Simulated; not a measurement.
## I(V) of V(100) / 2 layers LiH / V(100)

How does V(100) / 2 layers LiH / V(100) conduct as the bias rises, and where does the voltage fall?

Method: plane-wave DFT, PBE+D3(BJ), PAW files; relaxation of a short slab with its lowest layers held; PAW set soft_1, in the first sound run; inputs show where later runs differ.

## Step 1: The structure

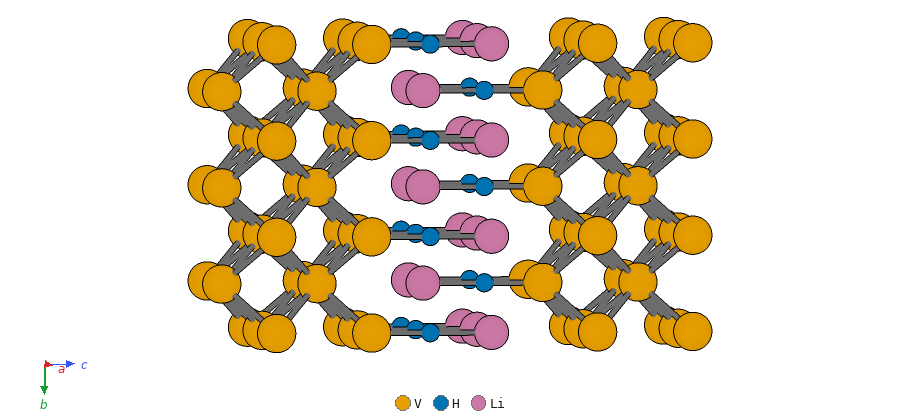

The cell as given, from the side, with the c axis across the page (vanadium orange, hydrogen blue, lithium pink). 2×3×1 cells are drawn. Some periodic images of atoms are drawn too.

The cell holds 12 atoms: 8 V, 2 H and 2 Li. Its edges and angles: a = 3.026 Å, b = 3.026 Å, c = 29.746 Å, α = 90.0°, β = 90.0°, γ = 90.0°. It derives from LiH and V. Vacuum lies along c.

As a file:

```cif
data_structure
_symmetry_space_group_name_H-M 'P 1'
_symmetry_Int_Tables_number 1
_cell_length_a 3.0260
_cell_length_b 3.0260
_cell_length_c 29.7464
_cell_angle_alpha 90.000
_cell_angle_beta 90.000
_cell_angle_gamma 90.000
_cell_volume 272.38
loop_
_atom_site_label
_atom_site_type_symbol
_atom_site_fract_x
_atom_site_fract_y
_atom_site_fract_z
_atom_site_occupancy
V1 V 0.50000 0.50000 0.20171 1
V2 V 0.00000 0.00000 0.25257 1
V3 V 0.50000 0.50000 0.30343 1
V4 V 0.00000 0.00000 0.35430 1
H5 H 0.00000 0.00000 0.41683 1
Li6 Li 0.50000 0.50000 0.41683 1
H7 H 0.50000 0.50000 0.48231 1
Li8 Li 0.00000 0.00000 0.48231 1
V9 V 0.50000 0.50000 0.54485 1
V10 V 0.00000 0.00000 0.59572 1
V11 V 0.50000 0.50000 0.64658 1
V12 V 0.00000 0.00000 0.69744 1
```

## Step 2: Relaxation of a short slab

The distances at the junction aren't known in advance. A short slab of four layers a side finds them cheaply; its lowest layers are held. D3(BJ) dispersion is added in case the barrier binds weakly; it also acts between the metal's atoms, where it tends to overbind.

The input, input.yaml:

```yaml
crystal:
  lattice:
    - [3.026, 0.0, 0.0]
    - [0.0, 3.026, 0.0]
    - [0.0, 0.0, 29.7463950299]
  atoms:
    - { symbol: V, position: [0.5, 0.5, 0.201705114] }
    - { symbol: V, position: [0.0, 0.0, 0.2525684202] }
    - { symbol: V, position: [0.5, 0.5, 0.3034317265] }
    - { symbol: V, position: [0.0, 0.0, 0.3542950327] }
    - { symbol: H, position: [0.0, 0.0, 0.4168335835] }
    - { symbol: Li, position: [0.5, 0.5, 0.4168335835] }
    - { symbol: H, position: [0.5, 0.5, 0.4823138595] }
    - { symbol: Li, position: [0.0, 0.0, 0.4823138595] }
    - { symbol: V, position: [0.5, 0.5, 0.5448524103] }
    - { symbol: V, position: [0.0, 0.0, 0.5957157165] }
    - { symbol: V, position: [0.5, 0.5, 0.6465790228] }
    - { symbol: V, position: [0.0, 0.0, 0.697442329] }
kpoints:
  mp_grid: { grid: [8, 8, 1] }
hamiltonian:
  xc: pbe
  dispersion: d3bj
  pseudopotentials: { kind: paw, paw: { folder: soft_1 } }
scf:
  occupations: { method: fermi_dirac, width: 0.1 }
relax:
  f_tol: 0.03
  max_steps: 80
  constraints: [{ sites: [0, 1] }]
output:
  write_potential: true
  write_density: true
  volumetric_format: npy
```

Command:

```sh
dft run input.yaml --threads 4 --pin off --max-ram 15360MiB --backend cpu --events-out ev --progress --plain --runs-dir out
```

Numbers of over 12 decimals in the logs are rounded to 6 here.

What it wrote:

```text
Warning: crystal.symmetry: narrowed to the stabiliser of the relax constraints — unitary ops 16 → 8; lowered at sites 0, 1, 10, 11 (the operations that carried what is held of a site onto what its image site leaves free; the constrained walk keeps no symmetry that its constraints do not admit)
Engine: dft, aarch64-unknown-linux-gnu
Pseudopotentials: kind: paw
Pseudopotential: V, paw, valence charge 13, recommended cutoff 420 eV (normal), soft_1/V.paw
Pseudopotential: H, paw, valence charge 1, recommended cutoff 420 eV (normal), soft_1/H.paw
Pseudopotential: Li, paw, valence charge 3, recommended cutoff 420 eV (normal), soft_1/Li.paw
Functional definition: PBE
  parameter kappa = 0.804
  parameter beta = 0.066725
  exchange = pbe_x(kappa = kappa, mu = beta*pi^2/3)
  correlation = pbe_c(beta = beta)
Crystal: 12 atoms, lattice volume = 272.378 Å³
Basis set: ecut = 420 eV, 5243 PW (Γ), exchange–correlation on 48×48×400 points (8 copies of the dense FFT grid, shifted against one another)
Bands: 68, of which v1, the nominal top of the filled ones, is band 56 counted from 1 (55 counted from 0)
Symmetry: 8 space group operations
k-points: 15 of 64
Non-local potential: V, projectors of the file, l = 0: 3, l = 1: 2, l = 2: 3, l = 3: 1
Non-local potential: H, projectors of the file, l = 0: 2, l = 1: 1
Non-local potential: Li, projectors of the file, l = 0: 3, l = 1: 2, l = 2: 1
PAW form: soft (Blöchl's): semilocal exchange-correlation on the pseudo side does not see the compensation charge
PAW one-centre angular grid: V, 590 points (default); XC on 64 Gauss nodes
PAW one-centre angular grid: H, 110 points (default); XC on 64 Gauss nodes
PAW one-centre angular grid: Li, 110 points (default); XC on 96 Gauss nodes
Initial density: superposition of atomic densities (neutral atoms: chi_scale 0, normalization atom)
Initial wavefunctions: pseudopotential atomic-orbital guess
Functional: x = pbe(κ = 0.804, μ = 0.219515), c = pbe(β = 0.066725)
SCF iter   1: F=—  HF=-23751.448665 eV  |F-HF|=—  |Δ(HF+E_count)|=         —  Δρ=9.77e-2  dr2=1.76e2  ethr=3.10e-3  ⟨swp⟩=8.5  Hψ=4403  notcnv=0
preconditioner: auto → LDOS  [metal: Δε(μ)=0.039 eV  Ē_g=3.527 eV  σ=0.100 eV  W_gap=0.10  n_scr=66 (ndim 8)  ℏωp=14.9 eV  f_vac=0.380  D(μ)=12.35/eV (n_scr^D=102)  β→1.0]
SCF iter   2: F=—  HF=-23792.506442 eV  |F-HF|=—  |Δ(HF+E_count)|=    4.11e1  Δρ=3.42e-1  dr2=3.18e3  ethr=3.10e-3  ⟨swp⟩=13.9  Hψ=10203  notcnv=0  defer=1  recentre
SCF iter   3: F=—  HF=-23745.710983 eV  |F-HF|=—  |Δ(HF+E_count)|=    4.68e1  Δρ=7.23e-2  dr2=1.02e2  ethr=3.10e-3  ⟨swp⟩=10.4  Hψ=5646  notcnv=0  defer=9
SCF iter   4: F=—  HF=-23743.586059 eV  |F-HF|=—  |Δ(HF+E_count)|=    2.12e0  Δρ=2.80e-2  dr2=9.58e0  ethr=3.10e-3  ⟨swp⟩=10.1  Hψ=3565  notcnv=0  defer=15
SCF iter   5: F=—  HF=-23742.390647 eV  |F-HF|=—  |Δ(HF+E_count)|=    1.20e0  Δρ=2.51e-2  dr2=9.61e0  ethr=3.10e-3  ⟨swp⟩=3.5  Hψ=1894  notcnv=0  defer=1
SCF iter   6: F=—  HF=-23741.989725 eV  |F-HF|=—  |Δ(HF+E_count)|=   4.01e-1  Δρ=7.56e-3  dr2=5.86e-1  ethr=3.10e-3  ⟨swp⟩=3.5  Hψ=1443  notcnv=0  defer=3
SCF iter   7: F=—  HF=-23742.107426 eV  |F-HF|=—  |Δ(HF+E_count)|=   1.18e-1  Δρ=4.82e-3  dr2=6.84e-1  ethr=5.23e-4  ⟨swp⟩=4.9  Hψ=1794  notcnv=0  defer=5
SCF iter   8: F=—  HF=-23741.953534 eV  |F-HF|=—  |Δ(HF+E_count)|=   1.54e-1  Δρ=4.03e-3  dr2=2.31e-1  ethr=5.23e-4  ⟨swp⟩=2.9  Hψ=1543  notcnv=0
SCF iter   9: F=—  HF=-23741.944258 eV  |F-HF|=—  |Δ(HF+E_count)|=   9.28e-3  Δρ=1.61e-3  dr2=2.97e-2  ethr=2.06e-4  ⟨swp⟩=1.1  Hψ=1068  notcnv=0
SCF iter  10: F=—  HF=-23741.940387 eV  |F-HF|=—  |Δ(HF+E_count)|=   3.87e-3  Δρ=1.32e-3  dr2=3.96e-2  ethr=2.65e-5  ⟨swp⟩=2.5  Hψ=1350  notcnv=0
SCF iter  11: F=—  HF=-23741.938884 eV  |F-HF|=—  |Δ(HF+E_count)|=   1.50e-3  Δρ=6.05e-4  dr2=1.29e-2  ethr=2.65e-5  ⟨swp⟩=1.3  Hψ=1038  notcnv=0
SCF iter  12: F=—  HF=-23741.938190 eV  |F-HF|=—  |Δ(HF+E_count)|=   6.94e-4  Δρ=1.88e-4  dr2=8.69e-4  ethr=1.16e-5  ⟨swp⟩=1.5  Hψ=1085  notcnv=0
SCF iter  13: F=—  HF=-23741.938171 eV  |F-HF|=—  |Δ(HF+E_count)|=   1.98e-5  Δρ=6.81e-5  dr2=3.45e-5  ethr=7.76e-7  ⟨swp⟩=2.5  Hψ=1394  notcnv=0
SCF iter  14: F=-23741.938163 eV  HF=-23741.938171 eV  |F-HF|=7.51e-6  |Δ(HF+E_count)|=   1.22e-7  Δρ=2.37e-5  dr2=1.07e-5  ethr=2.01e-8  ⟨swp⟩=15.7  Hψ=10573  notcnv=0
SCF 1 converged in 14 iterations: F = -23741.938163 eV  dr2 = 1.07e-5
  greatest PAW one-centre occupation: 1.000 electrons in one spin orbital (limit 2), on the Li atom at site 7 (counted from 0), in its partial waves of l = 0
relax step   1: F+E_penalty+E_count = -23741.93816315 eV  Δ(F+E_penalty+E_count) = +0.000e0 eV  max|allowed force component| = 1.110e0 eV/Å  Δτ_max = 0.0000 Å  (14 SCF iters, dr2 threshold 2.25e-5 eV, accepted)
Initial density: handed on by an earlier stage of this run
Initial wavefunctions: those handed on with the density
SCF iter   1: F=—  HF=-23742.541041 eV  |F-HF|=—  |Δ(HF+E_count)|=         —  Δρ=2.97e-2  dr2=9.74e0  ethr=3.10e-3  ⟨swp⟩=7.1  Hψ=3113  notcnv=0
preconditioner: auto → LDOS  [metal: Δε(μ)=0.018 eV  Ē_g=2.897 eV  σ=0.100 eV  W_gap=0.04  n_scr=66 (ndim 8)  ℏωp=14.9 eV  f_vac=0.399  D(μ)=14.45/eV (n_scr^D=148)  β→1.0]
SCF iter   2: F=—  HF=-23742.324499 eV  |F-HF|=—  |Δ(HF+E_count)|=   2.17e-1  Δρ=2.09e-2  dr2=3.52e0  ethr=3.10e-3  ⟨swp⟩=3.5  Hψ=1565  notcnv=0  defer=1
SCF iter   3: F=—  HF=-23742.199807 eV  |F-HF|=—  |Δ(HF+E_count)|=   1.25e-1  Δρ=3.24e-3  dr2=9.69e-2  ethr=3.10e-3  ⟨swp⟩=2.3  Hψ=1296  notcnv=0
SCF iter   4: F=—  HF=-23742.198260 eV  |F-HF|=—  |Δ(HF+E_count)|=   1.55e-3  Δρ=1.06e-3  dr2=1.01e-2  ethr=8.66e-5  ⟨swp⟩=2.0  Hψ=1403  notcnv=0
SCF iter   5: F=—  HF=-23742.198078 eV  |F-HF|=—  |Δ(HF+E_count)|=   1.81e-4  Δρ=5.16e-4  dr2=1.57e-3  ethr=8.98e-6  ⟨swp⟩=2.0  Hψ=1390  notcnv=0
SCF iter   6: F=—  HF=-23742.198078 eV  |F-HF|=—  |Δ(HF+E_count)|=   5.11e-7  Δρ=2.05e-4  dr2=2.60e-4  ethr=1.40e-6  ⟨swp⟩=2.0  Hψ=1397  notcnv=0
SCF iter   7: F=—  HF=-23742.198087 eV  |F-HF|=—  |Δ(HF+E_count)|=   9.30e-6  Δρ=1.60e-4  dr2=1.19e-4  ethr=2.32e-7  ⟨swp⟩=2.1  Hψ=1331  notcnv=0
SCF iter   8: F=-23742.198072 eV  HF=-23742.198081 eV  |F-HF|=8.77e-6  |Δ(HF+E_count)|=   6.01e-6  Δρ=4.77e-5  dr2=1.16e-5  ethr=6.88e-8  ⟨swp⟩=12.3  Hψ=9169  notcnv=0
SCF 2 converged in 8 iterations: F = -23742.198072 eV  dr2 = 1.16e-5
relax step   2: F+E_penalty+E_count = -23742.19807247 eV  Δ(F+E_penalty+E_count) = -2.599e-1 eV  max|allowed force component| = 4.848e-1 eV/Å  Δτ_max = 0.1971 Å  (8 SCF iters, dr2 threshold 7.70e-5 eV, accepted)
SCF iter   1: F=—  HF=-23742.597345 eV  |F-HF|=—  |Δ(HF+E_count)|=         —  Δρ=3.16e-2  dr2=2.56e1  ethr=3.10e-3  ⟨swp⟩=5.5  Hψ=2741  notcnv=0
preconditioner: auto → LDOS  [metal: Δε(μ)=0.018 eV  Ē_g=2.924 eV  σ=0.100 eV  W_gap=0.04  n_scr=66 (ndim 8)  ℏωp=14.9 eV  f_vac=0.406  D(μ)=15.57/eV (n_scr^D=174)  β→1.0]
SCF iter   2: F=—  HF=-23742.329730 eV  |F-HF|=—  |Δ(HF+E_count)|=   2.68e-1  Δρ=1.36e-2  dr2=1.27e0  ethr=3.10e-3  ⟨swp⟩=2.4  Hψ=1379  notcnv=0
SCF iter   3: F=—  HF=-23742.304515 eV  |F-HF|=—  |Δ(HF+E_count)|=   2.52e-2  Δρ=9.17e-3  dr2=4.96e-1  ethr=1.14e-3  ⟨swp⟩=2.8  Hψ=1387  notcnv=0
SCF iter   4: F=—  HF=-23742.282232 eV  |F-HF|=—  |Δ(HF+E_count)|=   2.23e-2  Δρ=1.79e-3  dr2=2.98e-2  ethr=4.42e-4  ⟨swp⟩=1.9  Hψ=1119  notcnv=0
SCF iter   5: F=—  HF=-23742.281518 eV  |F-HF|=—  |Δ(HF+E_count)|=   7.15e-4  Δρ=7.74e-4  dr2=5.39e-3  ethr=2.66e-5  ⟨swp⟩=2.0  Hψ=1310  notcnv=0
SCF iter   6: F=—  HF=-23742.281346 eV  |F-HF|=—  |Δ(HF+E_count)|=   1.72e-4  Δρ=2.32e-4  dr2=3.38e-4  ethr=4.81e-6  ⟨swp⟩=1.9  Hψ=1242  notcnv=0
SCF iter   7: F=—  HF=-23742.281335 eV  |F-HF|=—  |Δ(HF+E_count)|=   1.02e-5  Δρ=8.61e-5  dr2=3.94e-5  ethr=3.02e-7  ⟨swp⟩=2.1  Hψ=1411  notcnv=0
SCF iter   8: F=-23742.281334 eV  HF=-23742.281343 eV  |F-HF|=8.33e-6  |Δ(HF+E_count)|=   7.24e-6  Δρ=4.61e-5  dr2=1.04e-5  ethr=1.31e-8  ⟨swp⟩=13.3  Hψ=9651  notcnv=0
SCF 3 converged in 8 iterations: F = -23742.281334 eV  dr2 = 1.04e-5
relax step   3: F+E_penalty+E_count = -23742.28133433 eV  Δ(F+E_penalty+E_count) = -8.326e-2 eV  max|allowed force component| = 3.191e-1 eV/Å  Δτ_max = 0.1929 Å  (8 SCF iters, dr2 threshold 1.47e-5 eV, accepted)
[...]
relax step   4: F+E_penalty+E_count = -23742.33022133 eV  Δ(F+E_penalty+E_count) = -4.889e-2 eV  max|allowed force component| = 2.656e-1 eV/Å  Δτ_max = 0.2000 Å  (8 SCF iters, dr2 threshold 1.94e-5 eV, accepted)
[...]
relax step   5: F+E_penalty+E_count = -23742.35959371 eV  Δ(F+E_penalty+E_count) = -2.937e-2 eV  max|allowed force component| = 1.026e-1 eV/Å  Δτ_max = 0.1912 Å  (8 SCF iters, dr2 threshold 3.06e-5 eV, accepted)
[...]
relax step   6: F+E_penalty+E_count = -23742.36261157 eV  Δ(F+E_penalty+E_count) = -3.018e-3 eV  max|allowed force component| = 1.585e-2 eV/Å  Δτ_max = 0.0763 Å  (9 SCF iters, dr2 threshold 1.57e-6 eV, accepted)
iter 1 solved again at ethr=1.68e-10 eV; its pass at ethr=3.10e-3 eV (dr2=1.88e-7 eV) is discarded
SCF iter   1: F=—  HF=-23742.362650 eV  |F-HF|=—  |Δ(HF+E_count)|=         —  Δρ=5.11e-6  dr2=1.87e-7  ethr=1.68e-10  ⟨swp⟩=1.3  Hψ=2494  notcnv=0
preconditioner: auto → LDOS  [metal: Δε(μ)=0.007 eV  Ē_g=2.905 eV  σ=0.100 eV  W_gap=0.02  n_scr=66 (ndim 8)  ℏωp=14.9 eV  f_vac=0.417  D(μ)=15.36/eV (n_scr^D=166)  β→1.0]
SCF iter   2: F=—  HF=-23742.362612 eV  |F-HF|=—  |Δ(HF+E_count)|=   3.83e-5  Δρ=6.27e-6  dr2=1.31e-7  ethr=1.67e-10  ⟨swp⟩=2.2  Hψ=1870  notcnv=0
SCF iter   3: F=-23742.362612 eV  HF=-23742.362612 eV  |F-HF|=1.11e-8  |Δ(HF+E_count)|=   2.50e-9  Δρ=1.96e-6  dr2=1.88e-8  ethr=8.93e-11  ⟨swp⟩=10.2  Hψ=6608  notcnv=0
SCF 7 converged in 3 iterations: F = -23742.362612 eV  dr2 = 1.88e-8
relax step   7: F+E_penalty+E_count = -23742.36261171 eV  Δ(F+E_penalty+E_count) = -1.458e-7 eV  max|allowed force component| = 1.584e-2 eV/Å  Δτ_max = 0.0000 Å  (3 SCF iters, accepted)
NSCF: frozen V_eff on 15 k-points
the band table was solved once a step of the walk had ended and its energy, with any forces and stress, was formed, with the checks that follow a solve (4435 applications of the Hamiltonian). They found nothing against the state; the energy, forces and stress were not computed again (output.eigenvalues in the input reference)
WARN: The output density's exchange-correlation potential varies sharply where the density is thin. Do not read a vacuum level from v_tot or v_xc, or from such a field of the output density. On a cell that repeats whose density bears no net charge and no dipole along the vacuum's axis use v_es (v_loc + v_h of the components); under efield.dipole_correction with no amplitude use v_es + v_field, which holds any externa [...]
SCF converged after 3 iterations
Free energy (F): -23742.362612 eV
Harris-Foulkes:  -23742.362612 eV  (|F-HF|=1.11e-8)
Internal energy: -23741.856377 eV  (E = F + TS)
E sigma→0 (E₀):  -23742.109494 eV
Entropy (-TS):   -0.506235 eV (-42.186 meV/atom)
Fermi energy:    5.248774 eV
--- Per-component energies (eV) ---
  E_band       = -2514.486234
  E_kinetic    = 2419.449253
  E_local      = -127237.417990  (includes V_loc(G=0)·N_el)
  E_nonlocal   = 618.064487
  E_hartree    = 62311.687912
  E_xc         = -952.089031
  E_vxc        = -1205.032455  (∫ρ·V_xc dr)
  E_paw        = -9052.686022  (= ΣΔE_a)
  E_vpaw       = -1732.944250  (= ΣTr[D̂ρ^β])
  E_aug_tail   = 0.006728  (compensation charges beyond the density's cutoff)
  E_ewald      = 48155.922654
  E_disp       = -4.794370  (pairwise vdW)
  E_smearing   = -0.506235  (= −TS)
  E_closure    = -0.000000  (closes the sum)
  Σ components = -23742.362612   (vs F -23742.362612, Δ=0.00e0)
--- Forces (eV/Å), atoms counted from 1 ---
  atom   1  V      0.00000000     0.00000000     0.93284998
  atom   2  V     -0.00000000     0.00000000    -0.94585652
  atom   3  V     -0.00000000     0.00000000     0.00794135
  atom   4  V     -0.00000000     0.00000000     0.00270051
  atom   5  H     -0.00000000     0.00000000    -0.00489106
  atom   6  Li     0.00000000     0.00000000    -0.00730425
  atom   7  H     -0.00000000     0.00000000     0.01286972
  atom   8  Li    -0.00000000     0.00000000     0.00326239
  atom   9  V      0.00000000     0.00000000    -0.01583936
  atom  10  V      0.00000000     0.00000000     0.01537635
  atom  11  V     -0.00000000     0.00000000     0.01220111
  atom  12  V      0.00000000     0.00000000    -0.01328678
  max |Σ_I F_I| component: 2.35e-5 eV/Å
--- Band table (eV; the first three rows and the last of 15) ---
  k-point 0: bands = [... 52 lower, 5.3950, 5.4249, 5.4249, 5.5904, 5.5904, 5.6453, 5.6453, 5.6568, ... 8 higher]
  k-point 1: bands = [... 52 lower, 5.1429, 5.2075, 5.2921, 5.3991, 5.6625, 5.6697, 5.6931, 5.7359, ... 8 higher]
  k-point 2: bands = [... 52 lower, 4.7348, 4.7519, 5.1475, 5.2561, 5.4157, 5.5480, 5.5882, 5.7415, ... 8 higher]
  k-point 14: bands = [... 52 lower, 4.3835, 4.3835, 4.5006, 4.5006, 5.6418, 5.6418, 6.2496, 6.2496, ... 8 higher]
--- Relaxed structure (7 steps of the walk, 7 accepted, 0 SCFs on fresh bases) ---
  F+E_penalty+E_count = -23742.36261171 eV   max|allowed force component| = 1.584e-2 eV/Å
  atoms:
    - { symbol: V, position: [0.5, 0.5, 0.201705] }
    - { symbol: V, position: [0.0, 0.0, 0.2525684202] }
    - { symbol: V, position: [0.5, 0.5, 0.301706] }
    - { symbol: V, position: [0, 0.0, 0.345510] }
    - { symbol: H, position: [0, 0.0, 0.408192] }
    - { symbol: Li, position: [0.5, 0.5, 0.408335] }
    - { symbol: H, position: [0.5, 0.5, 0.470063] }
    - { symbol: Li, position: [0, 0.0, 0.469931] }
    - { symbol: V, position: [0.5, 0.5, 0.532694] }
    - { symbol: V, position: [0, 0.0, 0.576135] }
    - { symbol: V, position: [0.5, 0.5, 0.626893] }
    - { symbol: V, position: [0, 0.0, 0.670661] }
```

Run time: 69 s. Hardware: 4 threads of Arm Neoverse V1, shared host; peak memory 0.8 GiB.

This run has no spin polarisation, although V can carry a moment.

Relaxation path:

```
step  energy less that of the first step (eV)  largest force component (eV/Å)
   1                                   0.0000                          1.1102
   2                                  -0.2599                          0.4848
   3                                  -0.3432                          0.3191
   4                                  -0.3921                          0.2656
   5                                  -0.4214                          0.1026
   6                                  -0.4244                          0.0159
   7                                  -0.4244                          0.0158
```

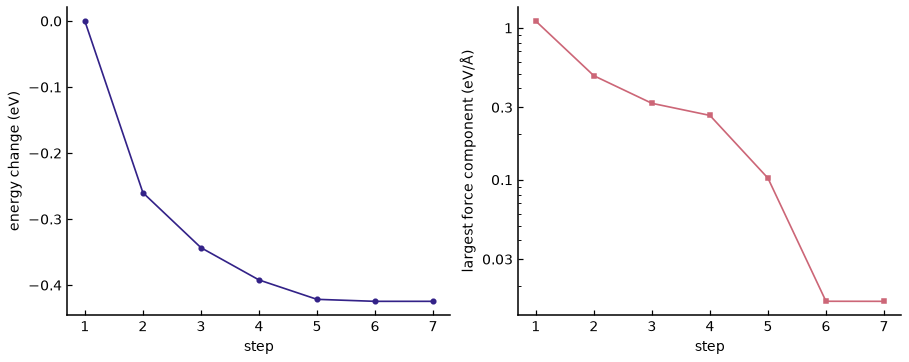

Energy and largest force along the relaxation.

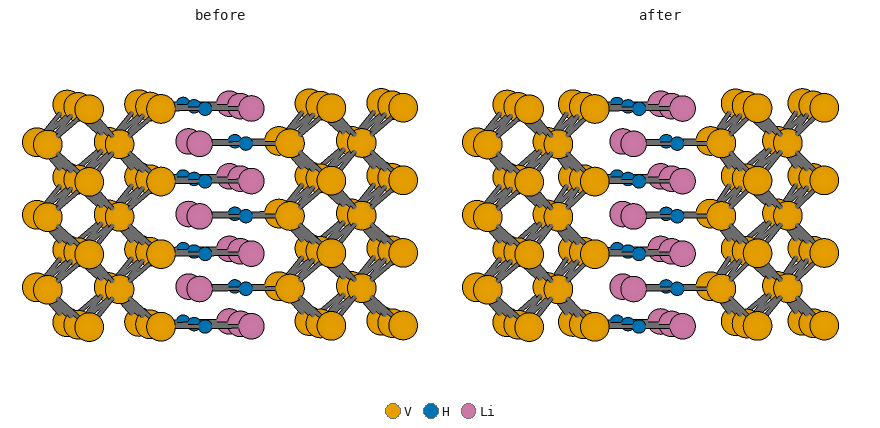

The structure before and after the relaxation, drawn at the same scale.

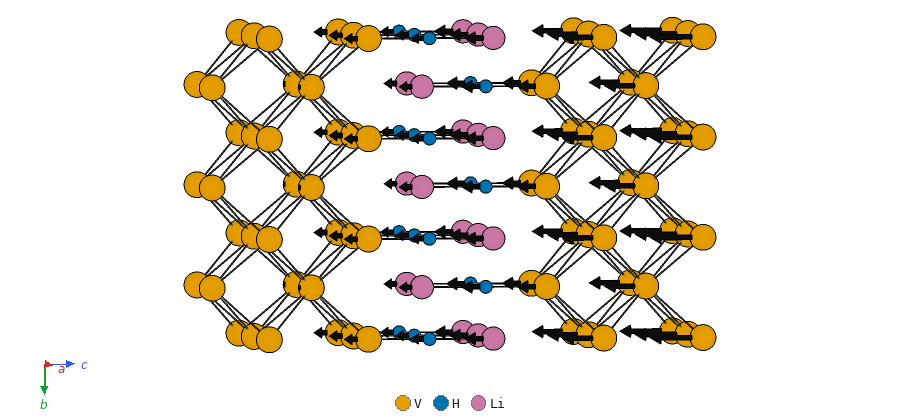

Displacements in the relaxation, exaggerated; the longest in the cell stands for 0.80 Å. 2×3×1 cells are drawn. Some periodic images of atoms are drawn too.

The atoms that moved most (Å):

| atom | dx | dy | dz | length |
| --- | --- | --- | --- | --- |
| V12 | 0.000 | 0.000 | -0.797 | 0.797 |
| V11 | 0.000 | 0.000 | -0.586 | 0.586 |
| V10 | 0.000 | 0.000 | -0.582 | 0.582 |
| Li8 | 0.000 | 0.000 | -0.368 | 0.368 |
| H7 | 0.000 | 0.000 | -0.364 | 0.364 |
| V9 | 0.000 | 0.000 | -0.362 | 0.362 |
| V4 | 0.000 | 0.000 | -0.261 | 0.261 |
| H5 | 0.000 | 0.000 | -0.257 | 0.257 |

This step gave:

```yaml
free_energy: -23742.3626 eV
energy_at_zero_smearing: -23742.1095 eV
fermi_energy: 5.249 eV
```

The largest force component on a free atom ends at 0.016 eV/Å, under the tolerance of 0.03, after 7 steps.

[end of part 1 of 2]

[Logs are printed without paths, hosts, clocks, repeated set-up lines and the standing remarks that a program may print on its own settings, such as how far it seeks lower states.]

[Hosts, paths, dates, database ids (printed as entryN), source tags and the programs' standing remarks are cut or masked in the printed files.]
